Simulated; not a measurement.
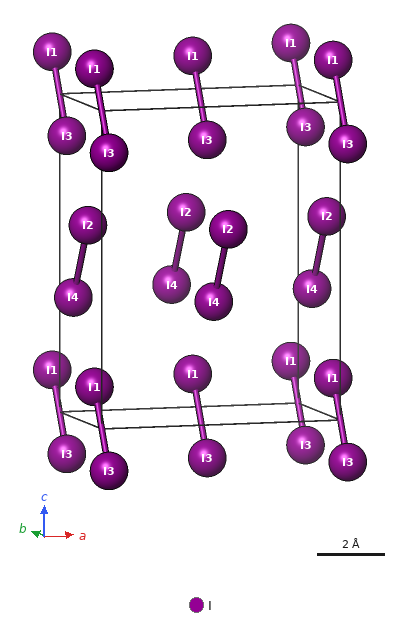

**Figure 1.** The input geometry (ball-and-stick view of the cell 2 times as large as that of the calculation, set on its symmetry axes, seen slightly off an axis; atoms are numbered from 1 in the order of the input). Near neighbours in the crystal (not all of them lie inside the picture): I has 1 I at 2.81 Å.

# Single-point calculation, with input and output: I

- system: I (Cmce, 4 atoms in the cell)
- method: DFT, PBEsol, all-electron PAW with datasets made for the crystal, scalar-relativistic, no spin polarisation

It belongs to a series of runs on one base structure; here: crystal datasets. Figures and captions count atoms from 1; the log counts them from 0 in places.

## What the program printed
```
hamiltonian.pseudopotentials.datasets: crystal makes datasets for this crystal and solves the spheres of its atoms anew in each pass: cutoff 140.0 eV, the density's 700.0 eV; recipe 887c35704c10.33, for an error of 0.50 meV an atom under PBE, 2.0 meV for the cell; an energy difference from a run of another recipe may be off by several times the error for the cell, under r2SCAN by more, where some 0.1 meV an atom stays at smaller errors; I in spheres of 1.376 Å, 7 of its electrons in bands, 10 on its site; only band paths and densities of states list, in semicore columns, the levels of the semicore shells that are solved separately: 4d of I
Engine: dft, aarch64-unknown-linux-gnu
Pseudopotentials: kind: all_electron
Pseudopotential: I, paw, valence charge 17, recommended cutoff 140 eV (normal), crystal/all_electron/pbesol/scalar/gaussian/I, Koelling and Harmon's equation, gaussian nucleus
Functional definition: PBEsol
  exchange = pbesol_x
  correlation = pbesol_c
Crystal: 4 atoms, lattice volume = 158.605 Å³
Basis set: ecut = 140 eV, 597 PW (Γ), exchange–correlation on 40×40×90 points (8 copies of the dense FFT grid, shifted against one another)
Bands: 18, of which v1, the nominal top of the filled ones, is band 14 counted from 1 (13 counted from 0)
Symmetry: 8 space group operations
Space group: Cmce (ITA 64), of the structure as read, at distance tolerance 5.4e-5 Å
k-points: 75 of 324
Non-local potential: I, projectors of the file, l = 0: 1, l = 1: 1
PAW form: soft (Blöchl's): semilocal exchange-correlation on the pseudo side does not see the compensation charge
PAW one-centre angular grid: I, 110 points (default); XC on its mesh's 1859 points in the sphere
Initial density: superposition of atomic densities (neutral atoms: chi_scale 0, normalization atom)
Initial wavefunctions: pseudopotential atomic-orbital guess
Functional: x = pbesol(κ = 0.804, μ = 0.12345679012345678), c = pbesol(β = 0.046)
iter 1 solved again at ethr=1.82e-3 eV; its pass at ethr=1.00e-1 eV (dr2=5.11e-1 eV) is discarded
SCF iter   1: F=—  HF=-774245.372576 eV  |F-HF|=—  |Δ(HF+E_count)|=         —  Δρ=1.86e-2  dr2=5.25e-1  ethr=1.82e-3  ⟨swp⟩=7.1  Hψ=8662  notcnv=1
preconditioner: auto → Resta (q_TF=auto, 2.043 Å⁻¹)  ε∞=4.2  [insulator: Δε(μ)=1.005 eV  Ē_g=8.763 eV  σ=0.050 eV  W_gap=1.00  n_scr=24 (ndim 8)  ℏωp=15.6 eV  f_vac=0.000  D(μ)=0.00/eV (n_scr^D=0)  ε∞_Penn≈4.2]
SCF iter   2: F=—  HF=-774245.216613 eV  |F-HF|=—  |Δ(HF+E_count)|=   1.56e-1  Δρ=9.26e-3  dr2=1.39e-1  ethr=1.82e-3  ⟨swp⟩=2.5  Hψ=2740  notcnv=0  defer=5
iter 3 solved again at ethr=6.60e-6 eV; its pass at ethr=4.95e-4 eV (dr2=1.85e-3 eV) is discarded
SCF iter   3: F=—  HF=-774245.172885 eV  |F-HF|=—  |Δ(HF+E_count)|=   4.37e-2  Δρ=1.09e-3  dr2=2.05e-3  ethr=6.60e-6  ⟨swp⟩=3.3  Hψ=7192  notcnv=0  defer=23
SCF iter   4: F=—  HF=-774245.172836 eV  |F-HF|=—  |Δ(HF+E_count)|=   4.94e-5  Δρ=4.54e-4  dr2=4.89e-4  ethr=6.60e-6  ⟨swp⟩=2.2  Hψ=2475  notcnv=0  defer=16
SCF iter   5: F=—  HF=-774245.172932 eV  |F-HF|=—  |Δ(HF+E_count)|=   9.63e-5  Δρ=1.45e-4  dr2=4.38e-5  ethr=1.75e-6  ⟨swp⟩=2.1  Hψ=2439  notcnv=0  defer=13
SCF iter   6: F=—  HF=-774245.172927 eV  |F-HF|=—  |Δ(HF+E_count)|=   5.07e-6  Δρ=5.69e-5  dr2=4.66e-6  ethr=1.56e-7  ⟨swp⟩=2.6  Hψ=2488  notcnv=0  defer=9
SCF iter   7: F=—  HF=-774245.172926 eV  |F-HF|=—  |Δ(HF+E_count)|=   1.29e-6  Δρ=1.71e-5  dr2=7.16e-7  ethr=1.67e-8  ⟨swp⟩=2.4  Hψ=2456  notcnv=0  defer=6
SCF iter   8: F=-774245.172927 eV  HF=-774245.172926 eV  |F-HF|=2.46e-8  |Δ(HF+E_count)|=   5.04e-7  Δρ=4.37e-6  dr2=4.92e-8  ethr=2.56e-9  ⟨swp⟩=2.9  Hψ=2621  notcnv=0  defer=3
SCF 1 converged in 8 iterations: F = -774245.172919 eV  dr2 = 4.92e-8
  Residual-converged pass: ⟨swp⟩=4.0  Hψ=3717  notcnv=0  max |occ|·‖R‖ = 6.4e-6 eV (tolerance 6.7e-6 eV)  dr2=5.00e-8  dr2_onsite=1.37e-8  max |Δocc| = 1.8e-8
  greatest PAW one-centre occupation: 0.866 electrons in one spin orbital (limit 2), on the I atom at site 3 (counted from 0), in its partial waves of l = 0
```

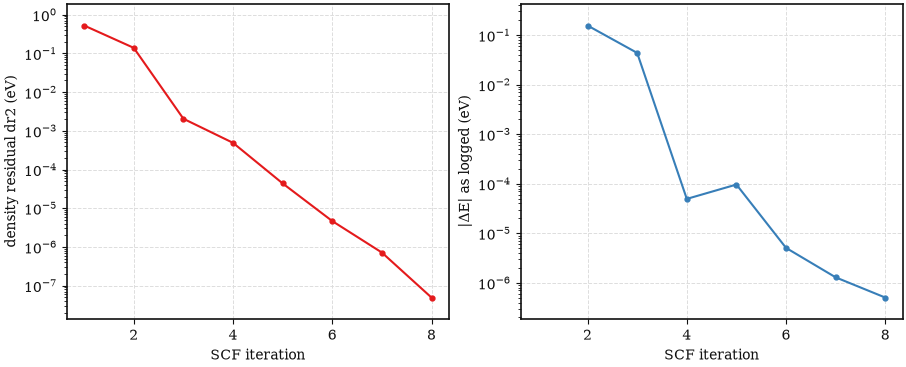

**Figure 2.** Convergence of the self-consistent field: density residual dr2 and size of the energy change against the SCF iteration. The residual falls at every step.

```
SCF converged after 8 iterations
Free energy (F): -774245.172919 eV
Harris-Foulkes:  -774245.172919 eV  (|F-HF|=2.46e-8)
Internal energy: -774245.172901 eV  (E = F + TS)
E sigma→0 (E₀):  -774245.172910 eV
Entropy (-TS):   -0.000018 eV (-0.005 meV/atom)
Past the cutoff: the bands carry plane waves up to 1.75 times it, of which those up to 1.5 times it add -0.001345 eV an atom, each by itself; the spheres take 0.000216 eV an atom off the energy for waves past 1.75 times it
By the cutoff:   a pressure is off by up to 0.005 GPa (1.2 times the spheres' own share and the shells' term, over an atom's volume, and 0.004 GPa: a bound that held against runs at twice the plane waves)
Past the cutoffs: a stress includes 0.0009 GPa for waves and charges beyond them, in addition to the slope of what the spheres take
In the spheres:  the bands' charges fall short by 3.8e-7 e at most (sound up to 1e-3), those of shells solved beside the bands by 1.4e-7 e (sound up to 5e-4)
Fermi energy:    7.789764 eV
--- Per-component energies (eV) ---
  E_band       = 63.621566
  E_kinetic    = 410.215518
  E_local      = -7117.561031  (includes V_loc(G=0)·N_el)
  E_nonlocal   = 17.482768
  E_hartree    = 3274.598383
  E_xc         = -382.342468
  E_vxc        = -465.990945  (∫ρ·V_xc dr)
  E_paw        = -785463.035817  (= ΣΔE_a)
  E_vpaw       = -21192.700926  (= ΣTr[D̂ρ^β])
  E_ewald      = -6847.503218
  E_smearing   = -0.000018  (= −TS)
  E_closure    = 21862.972964  (closes the sum)
  Σ components = -774245.172919   (vs F -774245.172919, Δ=0.00e0)
  The terms above E_closure are by the made datasets' own strengths, without shells solved beside the bands.
--- Forces (eV/Å), atoms counted from 1 ---
  atom   1  I      0.00000000    -0.00205839    -0.00484110
  atom   2  I      0.00000000     0.00205839    -0.00484110
  atom   3  I      0.00000000     0.00205839     0.00484110
  atom   4  I      0.00000000    -0.00205839     0.00484110
  max |Σ_I F_I| component: 3.47e-18 eV/Å
--- Stress (GPa, compression-positive) ---
        0.009920       0.000000      -0.000000
        0.000000       0.018220       0.000000
       -0.000000       0.000000       0.019778
  P = ⅓ Tr σ = 0.0160 GPa (0.160 kbar)
  It holds what live shells' own plane waves past their cutoff add
--- Band table (eV; the first three rows and the last of 75) ---
  k-point 0: bands = ["-6.4310", "-5.5654", "-4.8922", "-3.3559", "2.5727", "4.3057", "5.5689", "5.7237", "5.8509", "5.8612", "6.3595", "6.5225", "6.8591", "7.3965", "8.4833", "9.3487"]
  k-point 1: bands = ["-6.3576", "-5.8168", "-4.5564", "-3.5448", "2.8047", "4.0071", "5.4845", "5.5351", "5.9005", "6.2346", "6.3210", "6.5712", "6.9891", "7.3435", "8.4281", "9.0694"]
  k-point 2: bands = ["-6.1431", "-6.1431", "-4.0099", "-4.0099", "3.3754", "3.3754", "5.4690", "5.4690", "6.0402", "6.0402", "6.6066", "6.6066", "7.1944", "7.1944", "8.5841", "8.5841"]
  k-point 74: bands = ["-5.8155", "-5.8155", "-3.8767", "-3.8767", "3.2562", "3.2562", "3.8265", "3.8265", "5.3547", "5.3547", "6.0164", "6.0164", "6.1073", "6.1073", "8.6900", "8.6900"]
```

This output came from the following input.

## The input
```yaml
crystal:
  lattice:
    - [3.7522291201, -2.1915472551, 0.0]
    - [3.7522291201, 2.1915472551, 0.0]
    - [0.0, 0.0, 9.6437559794]
  atoms:
    - { symbol: I, position: [0.8271558589, 0.1728441411, 0.1227793165] }
    - { symbol: I, position: [0.6728441411, 0.3271558589, 0.6227793165] }
    - { symbol: I, position: [0.1728441411, 0.8271558589, 0.8772206835] }
    - { symbol: I, position: [0.3271558589, 0.6728441411, 0.3772206835] }
kpoints:
  mp_grid: { grid: [9, 9, 4] }
scf:
  occupations: { method: fermi_dirac, width: 0.05 }
hamiltonian:
  xc: pbesol
  pseudopotentials: { kind: all_electron, datasets: crystal }
output:
  forces: true
  stress: true
  eigenvalues: true
```

Launch command:
```bash
dft run input.yaml --threads 4 --pin off --max-ram 10240MiB --backend cpu --events-out ev --progress --plain --runs-dir out
```

## Key numbers

| quantity | value |
| --- | --- |
| outcome | converged |
| space group (tolerance 0.01 Å) | Cmce (64) |
| electrons in bands (core shells apart) | 28 |
| free energy | −774245.1729 eV |
| Fermi energy | 7.790 eV |
| pressure | 0.02 GPa |
| largest force (length of the vector) | 0.005 eV/Å |
| hardware | 4 threads of Arm Neoverse V2, 240 GiB of memory available, shared host |
| wall time | 3.9 s (CPU time 14 s) |
| peak memory | 0.6 GiB |
